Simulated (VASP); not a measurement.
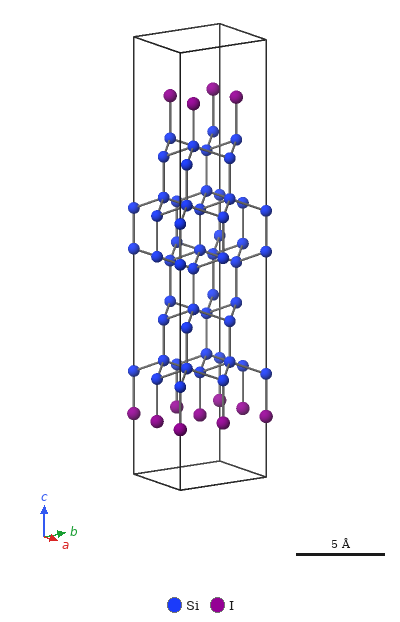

*The input geometry (ball-and-stick view of the 2 × 2 repeat of the cell, with the vacuum cut short, seen slightly off an axis).*

Near neighbours in the crystal (not all of them lie inside the picture): Si has 1 I at 2.46 Å and 3 Si at 2.35 Å; Si has 4 Si at 2.35 Å; I has 1 Si at 2.46 Å.

# Run report: Si5I, geometry relaxation (part 1 of 4)

The run: geometry relaxation of Si5I (slab, 12 atoms in the cell). Method and program: Kohn-Sham DFT of a periodic cell, PBEsol, VASP PAW PBE potentials, recommended, no spin polarisation (VASP 6.6.1).

### OSZICAR
```
N       E                     dE             d eps       ncg     rms          rms(c)
DAV:   1     0.257556481678E+03    0.25756E+03   -0.19619E+04   680   0.124E+03
DAV:   2    -0.370988956054E+02   -0.29466E+03   -0.28912E+03   934   0.200E+02
DAV:   3    -0.613741111615E+02   -0.24275E+02   -0.23663E+02   846   0.575E+01
DAV:   4    -0.625240543997E+02   -0.11499E+01   -0.11090E+01  1024   0.134E+01
DAV:   5    -0.625565134833E+02   -0.32459E-01   -0.32355E-01   974   0.239E+00    0.135E+01
DAV:   6    -0.616498269784E+02    0.90669E+00   -0.78398E-01   912   0.459E+00    0.755E+00
DAV:   7    -0.612887004559E+02    0.36113E+00   -0.11893E+00   808   0.412E+00    0.182E+00
DAV:   8    -0.612946855167E+02   -0.59851E-02   -0.91117E-02   888   0.125E+00    0.615E-01
DAV:   9    -0.612920087931E+02    0.26767E-02   -0.75535E-03   960   0.421E-01    0.407E-01
DAV:  10    -0.612911379211E+02    0.87087E-03   -0.44736E-03   822   0.276E-01    0.228E-01
DAV:  11    -0.612911132516E+02    0.24669E-04   -0.10088E-03   920   0.131E-01    0.826E-02
DAV:  12    -0.612911055389E+02    0.77127E-05   -0.96679E-05   840   0.413E-02    0.535E-02
DAV:  13    -0.612911017375E+02    0.38014E-05   -0.18833E-04   780   0.530E-02    0.168E-02
DAV:  14    -0.612911550225E+02   -0.53285E-04   -0.22289E-05   864   0.196E-02    0.149E-02
DAV:  15    -0.612912424828E+02   -0.87460E-04   -0.44847E-05   720   0.238E-02    0.716E-03
DAV:  16    -0.612913282161E+02   -0.85733E-04   -0.21436E-05   736   0.163E-02    0.710E-03
DAV:  17    -0.612913765529E+02   -0.48337E-04   -0.19878E-06   712   0.677E-03    0.367E-03
DAV:  18    -0.612914240283E+02   -0.47475E-04   -0.11592E-06   560   0.447E-03    0.362E-03
DAV:  19    -0.612914718179E+02   -0.47790E-04   -0.27487E-06   622   0.490E-03    0.224E-03
DAV:  20    -0.612915019915E+02   -0.30174E-04   -0.14333E-06   584   0.376E-03    0.159E-03
DAV:  21    -0.612915210153E+02   -0.19024E-04   -0.94643E-07   572   0.251E-03    0.145E-03
DAV:  22    -0.612915242706E+02   -0.32554E-05   -0.14180E-07   498   0.110E-03    0.611E-04
DAV:  23    -0.612915262290E+02   -0.19584E-05   -0.12029E-07   502   0.775E-04    0.259E-04
DAV:  24    -0.612915264296E+02   -0.20058E-06   -0.13836E-08   432   0.341E-04
   1 F= -.61291526E+02 E0= -.61291526E+02  d E =-.612915E+02
       N       E                     dE             d eps       ncg     rms          rms(c)
DAV:   1    -0.612945394542E+02   -0.30132E-02   -0.14442E-01   684   0.137E+00    0.313E-01
DAV:   2    -0.612952410992E+02   -0.70164E-03   -0.86942E-03   888   0.387E-01    0.940E-02
DAV:   3    -0.612952254832E+02    0.15616E-04   -0.50005E-04   886   0.101E-01    0.543E-02
DAV:   4    -0.612952135902E+02    0.11893E-04   -0.53230E-05   928   0.320E-02    0.201E-02
DAV:   5    -0.612952092834E+02    0.43068E-05   -0.23457E-05   806   0.215E-02    0.129E-02
DAV:   6    -0.612952096065E+02   -0.32314E-06   -0.49614E-06   766   0.902E-03
   2 F= -.61295210E+02 E0= -.61295210E+02  d E =-.368318E-02
       N       E                     dE             d eps       ncg     rms          rms(c)
DAV:   1    -0.612954547734E+02   -0.24549E-03   -0.24839E-02   688   0.570E-01    0.135E-01
DAV:   2    -0.612955777859E+02   -0.12301E-03   -0.15104E-03   888   0.161E-01    0.380E-02
DAV:   3    -0.612955757637E+02    0.20222E-05   -0.88826E-05   878   0.424E-02    0.210E-02
DAV:   4    -0.612955742538E+02    0.15099E-05   -0.93952E-06   912   0.135E-02    0.815E-03
DAV:   5    -0.612955740764E+02    0.17738E-06   -0.35201E-06   644   0.861E-03
   3 F= -.61295574E+02 E0= -.61295574E+02  d E =-.404765E-02
       N       E                     dE             d eps       ncg     rms          rms(c)
DAV:   1    -0.612962973982E+02   -0.72314E-03   -0.17819E-02   686   0.554E-01    0.704E-02
DAV:   2    -0.612963815405E+02   -0.84142E-04   -0.12189E-03   910   0.151E-01    0.299E-02
DAV:   3    -0.612963743899E+02    0.71505E-05   -0.47243E-05   958   0.338E-02    0.245E-02
DAV:   4    -0.612963720269E+02    0.23630E-05   -0.10767E-05   864   0.136E-02    0.784E-03
DAV:   5    -0.612963714300E+02    0.59692E-06   -0.22297E-06   604   0.746E-03
   4 F= -.61296371E+02 E0= -.61296371E+02  d E =-.797354E-03
       N       E                     dE             d eps       ncg     rms          rms(c)
DAV:   1    -0.612965055263E+02   -0.13350E-03   -0.99773E-03   702   0.415E-01    0.553E-02
DAV:   2    -0.612965533915E+02   -0.47865E-04   -0.67986E-04   902   0.112E-01    0.213E-02
DAV:   3    -0.612965497399E+02    0.36516E-05   -0.26711E-05   974   0.253E-02    0.170E-02
DAV:   4    -0.612965486622E+02    0.10777E-05   -0.58328E-06   856   0.100E-02    0.573E-03
DAV:   5    -0.612965485368E+02    0.12535E-06   -0.10634E-06   508   0.523E-03
   5 F= -.61296549E+02 E0= -.61296549E+02  d E =-.974460E-03
       N       E                     dE             d eps       ncg     rms          rms(c)
DAV:   1    -0.612967222092E+02   -0.17355E-03   -0.95026E-03   684   0.377E-01    0.599E-02
DAV:   2    -0.612967754738E+02   -0.53265E-04   -0.62043E-04   872   0.104E-01    0.191E-02
DAV:   3    -0.612967717262E+02    0.37477E-05   -0.20019E-05   892   0.235E-02    0.158E-02
DAV:   4    -0.612967713272E+02    0.39897E-06   -0.79090E-06   824   0.113E-02
   6 F= -.61296771E+02 E0= -.61296771E+02  d E =-.222790E-03
       N       E                     dE             d eps       ncg     rms          rms(c)
DAV:   1    -0.612967925995E+02   -0.20873E-04   -0.33365E-03   680   0.223E-01    0.373E-02
DAV:   2    -0.612968110269E+02   -0.18427E-04   -0.21462E-04   872   0.614E-02    0.112E-02
DAV:   3    -0.612968097548E+02    0.12721E-05   -0.73473E-06   886   0.142E-02    0.883E-03
DAV:   4    -0.612968097997E+02   -0.44819E-07   -0.26556E-06   560   0.685E-03
   7 F= -.61296810E+02 E0= -.61296810E+02  d E =-.261263E-03
       N       E                     dE             d eps       ncg     rms          rms(c)
DAV:   1    -0.612968651776E+02   -0.55423E-04   -0.27474E-03   684   0.220E-01    0.282E-02
DAV:   2    -0.612968779601E+02   -0.12782E-04   -0.18290E-04   926   0.580E-02    0.115E-02
DAV:   3    -0.612968771251E+02    0.83502E-06   -0.82056E-06   936   0.152E-02
   8 F= -.61296877E+02 E0= -.61296877E+02  d E =-.673254E-04
```

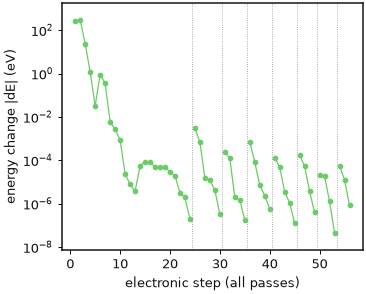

*Convergence of the self-consistent field: energy change |dE| against the electronic step. Each stretch between dotted lines is the SCF of one geometry step of a relaxation.*

The 8 ionic steps take 3 to 24 electronic steps each. The density is held fixed in the first few steps, and dE rises again when its update begins.

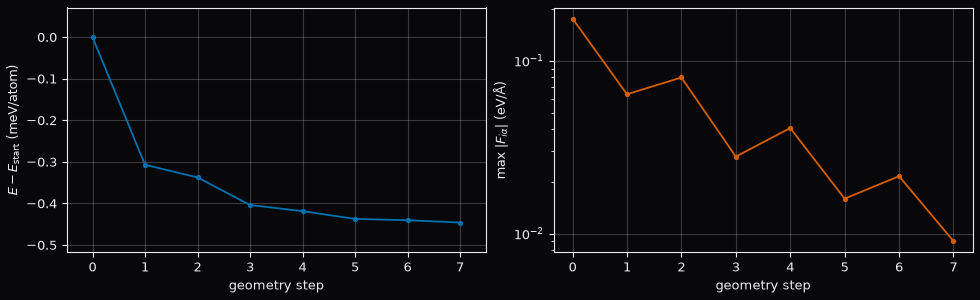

*Progress of the relaxation, step by step (steps are counted from 0).*

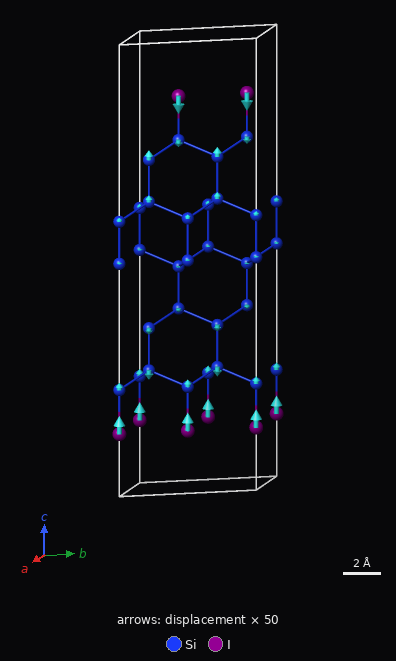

*The starting structure with the displacements as teal arrows, magnified 50 times (ball-and-stick view of the 1 × 2 repeat of the cell, with the vacuum cut short, seen slightly off an axis).*

The largest moves, 0.020 Å, are those of I11 and I12. Largest moves by element: I 0.020 Å, Si 0.011 Å. The cell doesn't change. Distances before and after: Si10–I11 2.460 → 2.448 Å, Si1–Si2 2.354 → 2.347 Å. The energy falls by 0.4 meV per atom in 7 geometry steps. The largest force component goes from 0.18 to 0.009 eV/Å. (Atoms are counted from 1 in the order of the input.)

### Parts of OUTCAR
```
EDIFF = 1E-6
   EDIFFG = -0.01
   ENCUT = 520
   GGA = PS
   IBRION = 2
   ISIF = 2
   ISMEAR = 0
   LASPH = True
   LREAL = False
   NELM = 120
   NSW = 90
   PREC = Accurate

 ion  position               nearest neighbor table
   1  0.000  0.000  0.293-   2 2.35   2 2.35   2 2.35  12 2.46
   2  0.667  0.333  0.318-   1 2.35   1 2.35   1 2.35   3 2.35
   3  0.667  0.333  0.391-   4 2.35   4 2.35   4 2.35   2 2.35
   4  0.333  0.667  0.415-   3 2.35   3 2.35   3 2.35   5 2.35
   5  0.333  0.667  0.488-   6 2.35   6 2.35   6 2.35   4 2.35
   6  0.000  0.000  0.512-   7 2.35   5 2.35   5 2.35   5 2.35
   7  0.000  0.000  0.585-   6 2.35   8 2.35   8 2.35   8 2.35
   8  0.667  0.333  0.609-   7 2.35   7 2.35   7 2.35   9 2.35
   9  0.667  0.333  0.682-  10 2.35  10 2.35  10 2.35   8 2.35
  10  0.333  0.667  0.707-   9 2.35   9 2.35   9 2.35  11 2.46
  11  0.333  0.667  0.783-  10 2.46
  12  0.000  0.000  0.217-   1 2.46

  LATTYP: Found a hexagonal cell.
 ALAT       =     3.8436203400
 C/A-ratio  =     8.3925429924

  Lattice vectors:

 A1 = (   3.8436203400,   0.0000000000,   0.0000000000)
 A2 = (  -1.9218101200,   3.3286729000,   0.0000000000)
 A3 = (   0.0000000000,   0.0000000000,  32.2577489500)

Analysis of symmetry for initial positions (statically):
=====================================================================
 Subroutine PRICEL returns:
 Original cell was already a primitive cell.

 Routine SETGRP: Setting up the symmetry group for a
 hexagonal supercell.

 Subroutine GETGRP returns: Found 12 space group operations
 (whereof  6 operations were pure point group operations)
 out of a pool of 24 trial point group operations.

The static configuration has the point symmetry C_3v.
 The point group associated with its full space group is D_3d.

Analysis of symmetry for dynamics (positions and initial velocities):
=====================================================================
 Subroutine PRICEL returns:
 Original cell was already a primitive cell.

 Routine SETGRP: Setting up the symmetry group for a
 hexagonal supercell.

 Subroutine GETGRP returns: Found 12 space group operations
 (whereof  6 operations were pure point group operations)
 out of a pool of 24 trial point group operations.

The dynamic configuration has the point symmetry C_3v.
 The point group associated with its full space group is D_3d.

 Subroutine INISYM returns: Found 12 space group operations
 (whereof  6 operations are pure point group operations),
 and found     1 'primitive' translations

----------------------------------------------------------------------------------------

                                     Primitive cell

  volume of cell :     412.7106

  direct lattice vectors                    reciprocal lattice vectors
     3.843620340  0.000000000  0.000000000     0.260171378  0.150210009  0.000000000
    -1.921810120  3.328672900  0.000000000     0.000000000  0.300420026  0.000000000
     0.000000000  0.000000000 32.257748950     0.000000000  0.000000000  0.031000303

  length of vectors
     3.843620340  3.843620352 32.257748950     0.300420027  0.300420026  0.031000303

  position of ions in fractional coordinates (direct lattice)
     0.000000000  0.000000000  0.293262870
     0.666667000  0.333333000  0.317585070
     0.666667000  0.333333000  0.390551660
     0.333333000  0.666667000  0.414873860
     0.333333000  0.666667000  0.487840450
     0.000000000  0.000000000  0.512162650
     0.000000000  0.000000000  0.585126140
     0.666667000  0.333333000  0.609448340
     0.666667000  0.333333000  0.682414930
     0.333333000  0.666667000  0.706737130
     0.333333000  0.666667000  0.782997880
     0.000000000  0.000000000  0.217002120

  ion indices of the primitive-cell ions
   primitive index   ion index
                 1           1
                 2           2
                 3           3
                 4           4
                 5           5
                 6           6
                 7           7
                 8           8
                 9           9
                10          10
                11          11
                12          12

----------------------------------------------------------------------------------------

 KPOINTS: k-points

Automatic generation of k-mesh.
 Grid dimensions read from file:
 generate k-points for:    8    8    1

 Generating k-lattice:

  Cartesian coordinates                     Fractional coordinates (reciprocal lattice)
     0.032521422  0.018776251  0.000000000     0.125000000  0.000000000  0.000000000
     0.000000000  0.037552503  0.000000000     0.000000000  0.125000000  0.000000000
     0.000000000  0.000000000  0.031000303     0.000000000  0.000000000  1.000000000

  Length of vectors
     0.037552503  0.037552503  0.031000303

  Shift w.r.t. Gamma in fractional coordinates (k-lattice)
     0.000000000  0.000000000  0.000000000

 Subroutine IBZKPT returns following result:
 ===========================================

 Found     10 irreducible k-points:

 Following reciprocal coordinates:
            Coordinates               Weight
  0.000000  0.000000  0.000000      1.000000
  0.125000  0.000000  0.000000      6.000000
  0.250000  0.000000  0.000000      6.000000
  0.375000  0.000000  0.000000      6.000000
  0.500000  0.000000  0.000000      3.000000
  0.125000  0.125000  0.000000      6.000000
  0.250000  0.125000  0.000000     12.000000
  0.375000  0.125000  0.000000     12.000000
  0.250000  0.250000  0.000000      6.000000
  0.375000  0.250000  0.000000      6.000000
   k-points           NKPTS =     10   k-points in BZ     NKDIM =     10   number of bands    NBANDS=     34
   number of dos      NEDOS =    301   number of ions     NIONS =     12
   total plane-waves  NPLWV = 216000
   dimension x,y,z NGX =    30 NGY =   30 NGZ =  240
   dimension x,y,z NGXF=    60 NGYF=   60 NGZF=  480
   ions per type =              10   2
   NGX,Y,Z   is equivalent  to a cutoff of  12.98, 12.98, 12.37 a.u.
   NGXF,Y,Z  is equivalent  to a cutoff of  25.95, 25.95, 24.74 a.u.
 SYSTEM =  unknown system
   PREC   = accura    normal or accurate (medium, high low for compatibility)
   ISTART =      0    job   : 0-new  1-cont  2-samecut
   ICHARG =      2    charge: 1-file 2-atom 10-const
   ISPIN  =      1    spin polarized calculation?
   LNONCOLLINEAR =      F non collinear calculations
   LSORBIT =      F    spin-orbit coupling
   LASPH  =      T    aspherical Exc in radial PAW
   ENCUT  =  520.0 eV  38.22 Ry    6.18 a.u.   7.15  7.15 59.98*2*pi/ulx,y,z
   NELM   =    120;   NELMIN=  2; NELMDL= -5     # of ELM steps
   EDIFF  = 0.1E-05   stopping-criterion for ELM
   LREAL  =      F    real-space projection
   EDIFFG = -.1E-01   stopping-criterion for IOM
   NSW    =     90    number of steps for IOM
   IBRION =      2    ionic relax: 0-MD 1-quasi-New 2-CG
   NFREE  =      1    steps in history (QN), initial steepest desc. (CG)
   ISIF   =      2    stress and relaxation
   ISYM   =      2    0-nonsym 1-usesym 2-fastsym
   POTIM  = 0.5000    time-step for ionic-motion
   TEBEG  =    0.0;   TEEND  =   0.0 temperature during run
   PSTRESS=    0.0 pullay stress
   NELECT =      54.0000    total number of electrons
   NUPDOWN=      -1.0000    fix difference up-down
   EMIN   =  10.00;   EMAX   =-10.00  energy-range for DOS
   EFERMI =   0.00;   METHOD = LEGACY
   ISMEAR =     0;   SIGMA  =   0.03  broadening in eV -4-tet -1-fermi 0-gaus
   EFERMI_NEDOS =   21; number of points for ismear=-14 and -15
   IALGO  =     38    algorithm
   IMIX   =      4    mixing-type and parameters
     AMIX     =   0.40;   BMIX     =  1.00
     AMIX_MAG =   1.60;   BMIX_MAG =  1.00
  volume/ion in A,a.u.               =      34.39       232.09
  Fermi-wavevector in a.u.,A,eV,Ry     =   0.831108  1.570567  9.398098  0.690741
  Thomas-Fermi vector in A             =   1.943939
   LORBIT       =      0    0 simple, 1 ext, 2 COOP (PROOUT), +10 PAW based schemes
   GGA     = PS    functional components
   LHFCALC =     F    Hartree Fock is set to
   AEXX    =    0.0000 exact exchange contribution
   IVDW    =     0    specifies the selected vdW correction
   LEPSILON=     F    determine dielectric tensor
   LRPA    =     F    only Hartree local field effects (RPA)
 conjugate gradient relaxation of ions
 non-spin polarized calculation
 Gauss-broadening in eV      SIGMA  =   0.03
  energy-cutoff  :      520.00
  volume of cell :      412.71
 maximum number of plane-waves:     11159
 NGX is ok and might be reduce to    30
   NGX = 15   NGY = 15   NGZ =119

--------------------------------------- Ionic step        1  -------------------------------------------

 number of electron      54.0000002 magnetization

 Free energy of the ion-electron system (eV)
  ---------------------------------------------------
  ext. energy  EPLUGINS =         0.00000000
  ---------------------------------------------------
  free energy    TOTEN  =       -61.29152643 eV

  energy without entropy =      -61.29152643  energy(sigma->0) =      -61.29152643

------------------------ aborting loop because EDIFF is reached ----------------------------------------

  FORCE on cell =-STRESS in cart. coord.  units (eV):
  Direction    XX          YY          ZZ          XY          YZ          ZX
  --------------------------------------------------------------------------------------
  -------------------------------------------------------------------------------------
  Total        2.8450314      2.8450314     -1.2097230      0.0000000      0.0000000     -0.0000000
  in kB       11.0446505     11.0446508     -4.6962462      0.0000002      0.0000000     -0.0000000
  external PRESSURE =       5.7976851 kB  Pullay stress =       0.0000000 kB

 VOLUME and BASIS-vectors are now :
 -----------------------------------------------------------------------------
  energy-cutoff  :      520.00
  volume of cell :      412.71
      direct lattice vectors                 reciprocal lattice vectors
     3.843620340  0.000000000  0.000000000     0.260171378  0.150210009  0.000000000
    -1.921810120  3.328672900  0.000000000     0.000000000  0.300420026  0.000000000
     0.000000000  0.000000000 32.257748950     0.000000000  0.000000000  0.031000303

 POSITION                                       TOTAL-FORCE (eV/Angst)
```

Cost: the PBEsol relaxation behind this (12 atoms in its input) needed 4.3 min of wall time on 4 MPI ranks of Intel Xeon Platinum 8488C (Sapphire Rapids). Launch command: `mpirun -np 4 vasp_std > vasp.out`. The host was shared with other jobs, which can slow a run.
